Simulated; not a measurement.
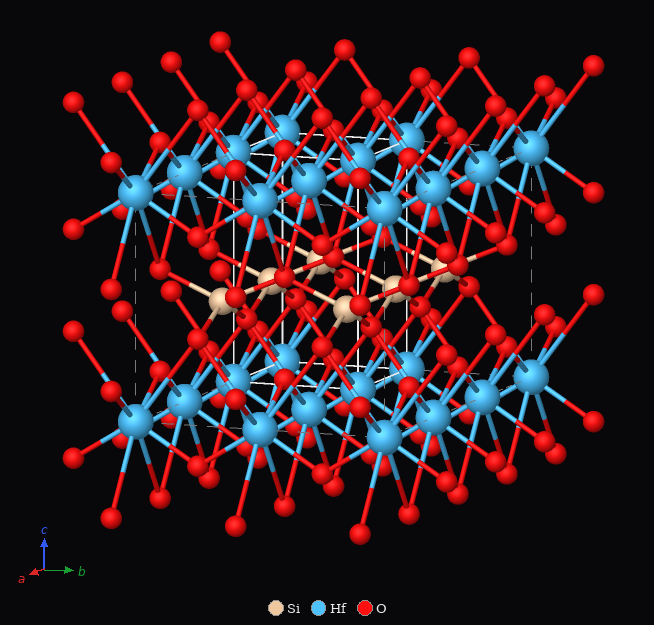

The crystal in a ball-and-stick representation, seen slightly off an axis. The drawing covers 3×2×1 cells, and the solid lines enclose one conventional unit cell. A few atoms beyond the faces are included.

HfSiO₄, space group P-4m2 (No. 115), a = 3.29 Å, b = 3.29 Å, c = 5.70 Å, α = 90.00°, β = 90.00°, γ = 90.00°.

Level of theory: difference of finished runs, DFT, PBE0, plane waves, PAW. Settings were E_cut = 420 eV.

Predict the gap.

Answer. An insulator at this level, with a gap of 4.96 eV.

The initial geometry was a structure type filled with these elements by a generator (whether the compound takes this form wasn't checked). Earlier steps of the study may have refined or changed the cell and positions. An electronic-structure calculation with the program was run on it.
